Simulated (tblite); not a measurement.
# Run report: C₄H₁₂MoO, saddle-point search

System: C₄H₁₂MoO.
Method: GFN2-xTB saddle search (eigenvector following) and harmonic vibrations, gas phase (tblite 0.8.0).

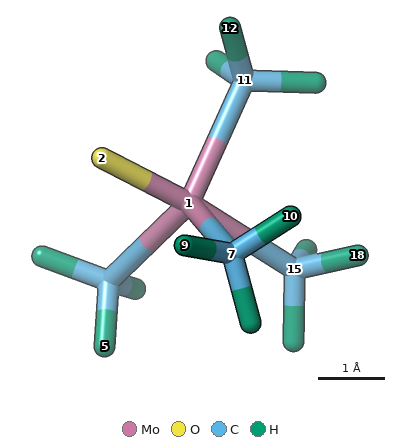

**Figure 1.** The input geometry (stick view, seen at a tilt; atoms are numbered from 1 in the order of the input). Sticks mark near contacts.

**Results in brief**

| quantity | value |
| --- | --- |
| outcome | converged |
| total energy | −565.2520 eV |
| point group | C1 |
| hardware | 1 CPU thread, shared host |
| wall time | 9.4 s |
| peak memory | 0.18 GiB |

**Input**
```
{"job": {"xc": "GFN2-xTB", "basis": "xTB", "kind": "saddle"}, "charge": 0, "multiplicity": 1}
Mo     0.018302     0.327035     0.418968
O      0.153782     1.312038     1.712419
C      1.831652    -0.703695     1.009708
H      2.113542    -0.510360     2.049387
H      2.644828    -0.314525     0.377430
H      1.801620    -1.789305     0.864601
C      0.088529     1.954813    -0.998653
H      0.794050     1.798032    -1.825025
H      0.317758     2.925427    -0.547555
H     -0.919069     2.035936    -1.439798
C     -1.936747    -0.394273     0.988008
H     -2.542189     0.388895     1.459488
H     -1.836540    -1.204029     1.727992
H     -2.516902    -0.793509     0.144325
C      0.022203    -1.030532    -1.216318
H     -0.218169    -2.074289    -0.933164
H      0.937937    -1.143256    -1.823351
H     -0.754586    -0.784405    -1.968462
```

The first line tells a small driver script what to run in tblite; the rest is the geometry in Å.

Run as:
```bash
OMP_NUM_THREADS=1 python <driver script> task.json out
```

**Output**
```
step      E/eV     max force
  0    -565.24524   0.0266
  1    -565.24944   0.1045
  2    -565.24697   0.0279
  3    -565.24860   0.0216
  4    -565.25020   0.0643
  5    -565.24935   0.0161
  6    -565.25039   0.0114
  7    -565.25118   0.0444
  8    -565.25077   0.0103
  9    -565.25119   0.0174
 10    -565.25151   0.0190
 11    -565.25173   0.0131
 12    -565.25188   0.0345
 13    -565.25183   0.0067
 14    -565.25192   0.0118
 15    -565.25198   0.0142
 16    -565.25203   0.0075
 17    -565.25204   0.0046
 18    -565.25204   0.0010
lowest wavenumbers (cm-1): -107.9 59.6 77.6 84.8 102.1 148.0
```

**Trajectory as extended XYZ (Å, eV, eV/Å), 12 frames, from step=0 to step=18**
```
18
Properties=species:S:1:pos:R:3:forces:R:3 step=0 energy=-565.24524
Mo    0.0183    0.3270    0.4190   -0.0090  -0.0100  -0.0230
O     0.1538    1.3120    1.7124   -0.0030   0.0090   0.0090
C     1.8317   -0.7037    1.0097    0.0060   0.0090  -0.0240
H     2.1135   -0.5104    2.0494   -0.0130  -0.0080   0.0120
H     2.6448   -0.3145    0.3774   -0.0040   0.0070   0.0070
H     1.8016   -1.7893    0.8646   -0.0010  -0.0020   0.0170
C     0.0885    1.9548   -0.9987   -0.0060   0.0100   0.0050
H     0.7941    1.7980   -1.8250    0.0130  -0.0060  -0.0040
H     0.3178    2.9254   -0.5476    0.0170  -0.0050  -0.0060
H    -0.9191    2.0359   -1.4398   -0.0010   0.0000  -0.0090
C    -1.9367   -0.3943    0.9880   -0.0130   0.0140   0.0000
H    -2.5422    0.3889    1.4595    0.0050  -0.0220   0.0140
H    -1.8365   -1.2040    1.7280    0.0100  -0.0060   0.0040
H    -2.5169   -0.7935    0.1443    0.0110   0.0000   0.0060
C     0.0222   -1.0305   -1.2163   -0.0020  -0.0060  -0.0060
H    -0.2182   -2.0743   -0.9332    0.0010  -0.0090   0.0020
H     0.9379   -1.1433   -1.8234   -0.0010   0.0140  -0.0010
H    -0.7546   -0.7844   -1.9685   -0.0110   0.0110   0.0000
18
Properties=species:S:1:pos:R:3:forces:R:3 step=1 energy=-565.24944
Mo    0.0102    0.3350    0.4126   -0.0060   0.0030   0.0050
O     0.1346    1.3358    1.6951    0.0000   0.0010  -0.0020
C     1.8176   -0.6913    1.0261    0.0220   0.0070  -0.0040
H     2.0658   -0.5209    2.0795   -0.0090  -0.0090  -0.0210
H     2.6445   -0.2751    0.4278   -0.0210  -0.0090   0.0200
H     1.8043   -1.7738    0.8546    0.0030   0.0140   0.0100
C     0.1063    1.9493   -1.0210    0.0010   0.0330  -0.0100
H     0.7843    1.7523   -1.8633   -0.0220   0.0090   0.0250
H     0.3941    2.9126   -0.5840   -0.0080  -0.0470  -0.0250
H    -0.9080    2.0756   -1.4386    0.0360   0.0000   0.0050
C    -1.9319   -0.4073    0.9972   -0.0450  -0.0060   0.0640
H    -2.5301    0.3354    1.5431    0.0540  -0.0790  -0.0420
H    -1.7892   -1.2642    1.6811   -0.0160   0.0690  -0.0620
H    -2.5380   -0.7617    0.1505    0.0180   0.0110   0.0410
C     0.0078   -1.0271   -1.2179    0.0030  -0.0080  -0.0070
H    -0.2154   -2.0780   -0.9486    0.0010   0.0030  -0.0020
H     0.9213   -1.1164   -1.8335   -0.0080   0.0050   0.0040
H    -0.7783   -0.7802   -1.9609   -0.0030   0.0020   0.0010
18
Properties=species:S:1:pos:R:3:forces:R:3 step=3 energy=-565.24860
Mo    0.0123    0.3317    0.4144   -0.0040  -0.0030  -0.0070
O     0.1480    1.3251    1.7016   -0.0030   0.0050   0.0020
C     1.8234   -0.6952    1.0173   -0.0010   0.0040  -0.0050
H     2.0754   -0.5267    2.0692   -0.0060  -0.0020   0.0060
H     2.6452   -0.2749    0.4170    0.0000   0.0040   0.0040
H     1.8140   -1.7768    0.8435   -0.0010  -0.0020   0.0050
C     0.0976    1.9507   -1.0137    0.0000   0.0020   0.0010
H     0.7910    1.7711   -1.8458    0.0070  -0.0050  -0.0030
H     0.3578    2.9171   -0.5708    0.0090   0.0000  -0.0030
H    -0.9116    2.0561   -1.4459    0.0000   0.0020  -0.0050
C    -1.9347   -0.3995    0.9954   -0.0100   0.0010   0.0060
H    -2.5311    0.3552    1.5211    0.0080  -0.0200   0.0020
H    -1.8100   -1.2448    1.6922    0.0040   0.0050  -0.0100
H    -2.5342   -0.7613    0.1482    0.0060   0.0030   0.0110
C     0.0142   -1.0323   -1.2152   -0.0030   0.0000  -0.0010
H    -0.2238   -2.0785   -0.9405    0.0020  -0.0040   0.0000
H     0.9302   -1.1372   -1.8235   -0.0010   0.0070  -0.0030
H    -0.7638   -0.7799   -1.9646   -0.0070   0.0030   0.0010
18
Properties=species:S:1:pos:R:3:forces:R:3 step=4 energy=-565.25020
Mo    0.0094    0.3360    0.4119   -0.0040   0.0010   0.0030
O     0.1350    1.3373    1.6939   -0.0010   0.0010  -0.0020
C     1.8178   -0.6876    1.0270   -0.0020   0.0040  -0.0020
H     2.0603   -0.5209    2.0815   -0.0030  -0.0010   0.0050
H     2.6445   -0.2653    0.4349    0.0020   0.0030   0.0010
H     1.8105   -1.7690    0.8517   -0.0010  -0.0040   0.0010
C     0.1062    1.9482   -1.0238    0.0010   0.0170  -0.0080
H     0.7804    1.7475   -1.8678   -0.0110   0.0040   0.0140
H     0.3999    2.9098   -0.5890   -0.0030  -0.0250  -0.0150
H    -0.9081    2.0791   -1.4387    0.0220   0.0000   0.0020
C    -1.9318   -0.4070    0.9973   -0.0310  -0.0090   0.0340
H    -2.5201    0.3241    1.5663    0.0310  -0.0500  -0.0260
H    -1.7891   -1.2814    1.6567   -0.0090   0.0450  -0.0400
H    -2.5469   -0.7361    0.1470    0.0150   0.0100   0.0350
C     0.0071   -1.0306   -1.2149    0.0000  -0.0020  -0.0030
H    -0.2210   -2.0803   -0.9462    0.0010   0.0000  -0.0010
H     0.9220   -1.1234   -1.8276   -0.0040   0.0040   0.0000
H    -0.7759   -0.7803   -1.9601   -0.0040   0.0010   0.0000
18
Properties=species:S:1:pos:R:3:forces:R:3 step=6 energy=-565.25039
Mo    0.0092    0.3353    0.4110   -0.0010   0.0010  -0.0010
O     0.1368    1.3359    1.6935   -0.0020   0.0020  -0.0010
C     1.8176   -0.6881    1.0262    0.0060   0.0010   0.0000
H     2.0479   -0.5376    2.0862   -0.0040  -0.0020  -0.0060
H     2.6464   -0.2470    0.4500   -0.0070  -0.0030   0.0080
H     1.8223   -1.7664    0.8318    0.0000   0.0070   0.0030
C     0.1067    1.9472   -1.0249    0.0010   0.0050  -0.0030
H     0.7758    1.7443   -1.8718   -0.0020   0.0000   0.0040
H     0.4064    2.9069   -0.5914    0.0010  -0.0080  -0.0060
H    -0.9084    2.0827   -1.4352    0.0090   0.0010  -0.0010
C    -1.9324   -0.4053    0.9980   -0.0030  -0.0010   0.0050
H    -2.5217    0.3280    1.5596    0.0050  -0.0100   0.0020
H    -1.7897   -1.2727    1.6637    0.0020   0.0010  -0.0070
H    -2.5461   -0.7425    0.1512    0.0000   0.0020   0.0040
C     0.0063   -1.0326   -1.2145   -0.0010   0.0000  -0.0010
H    -0.2198   -2.0829   -0.9469    0.0010   0.0010  -0.0010
H     0.9207   -1.1231   -1.8283   -0.0030   0.0030  -0.0010
H    -0.7781   -0.7822   -1.9583   -0.0030   0.0000   0.0010
18
Properties=species:S:1:pos:R:3:forces:R:3 step=8 energy=-565.25077
Mo    0.0085    0.3367    0.4103   -0.0010   0.0010   0.0000
O     0.1318    1.3394    1.6913   -0.0010   0.0010  -0.0010
C     1.8161   -0.6855    1.0294    0.0030   0.0010   0.0010
H     2.0449   -0.5336    2.0894   -0.0030  -0.0010  -0.0020
H     2.6461   -0.2462    0.4538   -0.0030  -0.0010   0.0050
H     1.8201   -1.7641    0.8369    0.0000   0.0040   0.0010
C     0.1093    1.9466   -1.0277    0.0010   0.0030  -0.0030
H     0.7712    1.7375   -1.8787   -0.0010   0.0000   0.0030
H     0.4200    2.9039   -0.5969    0.0000  -0.0060  -0.0040
H    -0.9071    2.0908   -1.4316    0.0060   0.0000  -0.0010
C    -1.9315   -0.4078    0.9981   -0.0030  -0.0010   0.0050
H    -2.5174    0.3179    1.5727    0.0050  -0.0090   0.0010
H    -1.7838   -1.2837    1.6514    0.0010   0.0020  -0.0070
H    -2.5501   -0.7344    0.1508    0.0000   0.0020   0.0040
C     0.0040   -1.0322   -1.2143   -0.0010   0.0000  -0.0010
H    -0.2181   -2.0838   -0.9486    0.0000   0.0010  -0.0010
H     0.9180   -1.1181   -1.8295   -0.0020   0.0020  -0.0010
H    -0.7822   -0.7833   -1.9568   -0.0020   0.0000   0.0010
18
Properties=species:S:1:pos:R:3:forces:R:3 step=9 energy=-565.25119
Mo    0.0076    0.3384    0.4093   -0.0010   0.0010   0.0010
O     0.1267    1.3439    1.6886   -0.0010   0.0010  -0.0010
C     1.8144   -0.6821    1.0326    0.0020   0.0010   0.0010
H     2.0378   -0.5340    2.0943   -0.0020  -0.0010  -0.0010
H     2.6464   -0.2388    0.4629   -0.0020   0.0000   0.0030
H     1.8215   -1.7599    0.8360    0.0000   0.0020   0.0010
C     0.1130    1.9455   -1.0318    0.0010   0.0030  -0.0020
H     0.7716    1.7303   -1.8838   -0.0010   0.0000   0.0020
H     0.4314    2.9013   -0.6035    0.0000  -0.0040  -0.0030
H    -0.9030    2.0963   -1.4340    0.0040   0.0000  -0.0010
C    -1.9302   -0.4102    0.9991   -0.0080  -0.0040   0.0090
H    -2.5107    0.3050    1.5925    0.0090  -0.0140  -0.0050
H    -1.7764   -1.2986    1.6346   -0.0020   0.0100  -0.0120
H    -2.5567   -0.7210    0.1514    0.0030   0.0040   0.0100
C    -0.0002   -1.0322   -1.2136   -0.0010   0.0000  -0.0010
H    -0.2184   -2.0850   -0.9497    0.0000   0.0010  -0.0010
H     0.9134   -1.1139   -1.8303   -0.0020   0.0010   0.0000
H    -0.7881   -0.7848   -1.9547   -0.0010   0.0000   0.0010
18
Properties=species:S:1:pos:R:3:forces:R:3 step=11 energy=-565.25173
Mo    0.0061    0.3416    0.4079   -0.0010   0.0000   0.0000
O     0.1233    1.3496    1.6852    0.0000   0.0000   0.0000
C     1.8127   -0.6768    1.0350    0.0020   0.0000   0.0000
H     2.0200   -0.5464    2.1024    0.0000   0.0000  -0.0020
H     2.6484   -0.2150    0.4857   -0.0020  -0.0010   0.0020
H     1.8321   -1.7506    0.8186    0.0000   0.0020   0.0010
C     0.1188    1.9428   -1.0393   -0.0010   0.0020  -0.0040
H     0.7931    1.7249   -1.8786   -0.0030   0.0010   0.0040
H     0.4268    2.9023   -0.6118   -0.0010  -0.0030  -0.0020
H    -0.8903    2.0876   -1.4605    0.0050   0.0000   0.0020
C    -1.9284   -0.4112    1.0033   -0.0060  -0.0030   0.0050
H    -2.4940    0.2837    1.6335    0.0060  -0.0100  -0.0050
H    -1.7675   -1.3239    1.6013   -0.0030   0.0090  -0.0090
H    -2.5715   -0.6869    0.1560    0.0040   0.0040   0.0080
C    -0.0094   -1.0342   -1.2106    0.0000   0.0000   0.0000
H    -0.2215   -2.0884   -0.9487    0.0000   0.0000   0.0000
H     0.9025   -1.1097   -1.8309    0.0000   0.0000   0.0000
H    -0.8013   -0.7893   -1.9484    0.0000   0.0000   0.0000
18
Properties=species:S:1:pos:R:3:forces:R:3 step=13 energy=-565.25183
Mo    0.0059    0.3423    0.4080    0.0000   0.0000   0.0000
O     0.1239    1.3501    1.6854    0.0000   0.0000   0.0000
C     1.8128   -0.6758    1.0348    0.0010   0.0000   0.0000
H     2.0191   -0.5466    2.1024    0.0000   0.0000  -0.0010
H     2.6486   -0.2128    0.4868   -0.0010   0.0000   0.0010
H     1.8331   -1.7493    0.8171    0.0000   0.0010   0.0000
C     0.1192    1.9424   -1.0404   -0.0010   0.0010  -0.0020
H     0.8015    1.7264   -1.8738   -0.0020   0.0010   0.0020
H     0.4188    2.9041   -0.6123    0.0000  -0.0020  -0.0020
H    -0.8870    2.0813   -1.4702    0.0030   0.0000   0.0010
C    -1.9283   -0.4105    1.0041   -0.0030  -0.0020   0.0020
H    -2.4888    0.2785    1.6448    0.0030  -0.0050  -0.0020
H    -1.7681   -1.3308    1.5902   -0.0020   0.0040  -0.0050
H    -2.5759   -0.6739    0.1565    0.0020   0.0030   0.0040
C    -0.0108   -1.0351   -1.2093    0.0000   0.0000   0.0000
H    -0.2217   -2.0896   -0.9475    0.0000   0.0000   0.0000
H     0.9009   -1.1099   -1.8302    0.0000   0.0000   0.0000
H    -0.8033   -0.7908   -1.9465    0.0000   0.0000   0.0000
18
Properties=species:S:1:pos:R:3:forces:R:3 step=14 energy=-565.25192
Mo    0.0058    0.3430    0.4081   -0.0010   0.0000   0.0000
O     0.1240    1.3507    1.6856    0.0000   0.0000   0.0000
C     1.8133   -0.6742    1.0351    0.0000   0.0000   0.0000
H     2.0193   -0.5448    2.1027    0.0000   0.0000   0.0000
H     2.6488   -0.2106    0.4872    0.0000   0.0000   0.0000
H     1.8343   -1.7476    0.8174    0.0000   0.0000   0.0000
C     0.1193    1.9418   -1.0416    0.0000   0.0000  -0.0010
H     0.8061    1.7263   -1.8714   -0.0010   0.0000   0.0010
H     0.4145    2.9050   -0.6137    0.0000  -0.0010  -0.0010
H    -0.8851    2.0773   -1.4763    0.0010   0.0000   0.0010
C    -1.9284   -0.4099    1.0042   -0.0060  -0.0040   0.0030
H    -2.4822    0.2714    1.6590    0.0050  -0.0080  -0.0050
H    -1.7700   -1.3409    1.5739   -0.0030   0.0090  -0.0070
H    -2.5816   -0.6557    0.1553    0.0050   0.0030   0.0090
C    -0.0117   -1.0368   -1.2072    0.0000   0.0000   0.0000
H    -0.2217   -2.0913   -0.9456    0.0000   0.0000   0.0000
H     0.9000   -1.1108   -1.8282    0.0000   0.0000   0.0000
H    -0.8045   -0.7931   -1.9444    0.0000   0.0000   0.0000
18
Properties=species:S:1:pos:R:3:forces:R:3 step=16 energy=-565.25203
Mo    0.0058    0.3439    0.4083    0.0000   0.0000   0.0000
O     0.1220    1.3521    1.6855    0.0000   0.0000   0.0000
C     1.8145   -0.6703    1.0368    0.0000   0.0000   0.0000
H     2.0191   -0.5409    2.1047    0.0000   0.0000   0.0000
H     2.6495   -0.2044    0.4900    0.0000   0.0000   0.0000
H     1.8384   -1.7436    0.8186    0.0000   0.0000   0.0000
C     0.1194    1.9403   -1.0439    0.0000   0.0000  -0.0010
H     0.8020    1.7207   -1.8761   -0.0010   0.0000   0.0010
H     0.4202    2.9030   -0.6188    0.0000  -0.0010   0.0000
H    -0.8862    2.0794   -1.4749    0.0010   0.0000   0.0000
C    -1.9288   -0.4093    1.0029   -0.0030  -0.0030   0.0010
H    -2.4698    0.2565    1.6834    0.0020  -0.0040  -0.0030
H    -1.7756   -1.3596    1.5407   -0.0020   0.0060  -0.0040
H    -2.5916   -0.6209    0.1523    0.0030   0.0010   0.0050
C    -0.0125   -1.0406   -1.2031    0.0000   0.0000   0.0000
H    -0.2208   -2.0955   -0.9422    0.0000   0.0000   0.0000
H     0.8998   -1.1127   -1.8236    0.0000   0.0000   0.0000
H    -0.8053   -0.7982   -1.9407    0.0000   0.0000   0.0000
18
Properties=species:S:1:pos:R:3:forces:R:3 step=18 energy=-565.25204
Mo    0.0059    0.3441    0.4084    0.0000   0.0000   0.0000
O     0.1212    1.3526    1.6855    0.0000   0.0000   0.0000
C     1.8150   -0.6690    1.0374    0.0000   0.0000   0.0000
H     2.0199   -0.5385    2.1051    0.0000   0.0000   0.0000
H     2.6497   -0.2032    0.4900    0.0000   0.0000   0.0000
H     1.8392   -1.7424    0.8202    0.0000   0.0000   0.0000
C     0.1193    1.9398   -1.0446    0.0000   0.0000   0.0000
H     0.8011    1.7191   -1.8772    0.0000   0.0000   0.0000
H     0.4214    2.9025   -0.6203    0.0000   0.0000   0.0000
H    -0.8864    2.0797   -1.4748    0.0000   0.0000   0.0000
C    -1.9290   -0.4091    1.0025    0.0000   0.0000   0.0000
H    -2.4652    0.2508    1.6921    0.0000   0.0000   0.0000
H    -1.7782   -1.3662    1.5283    0.0000   0.0010   0.0000
H    -2.5951   -0.6080    0.1515    0.0000   0.0000   0.0010
C    -0.0128   -1.0419   -1.2017    0.0000   0.0000   0.0000
H    -0.2200   -2.0971   -0.9411    0.0000   0.0000   0.0000
H     0.8998   -1.1130   -1.8220    0.0000   0.0000   0.0000
H    -0.8057   -0.8001   -1.9393    0.0000   0.0000   0.0000
```

Hardware used: one thread of Arm Neoverse N1. The machine was shared with other jobs.
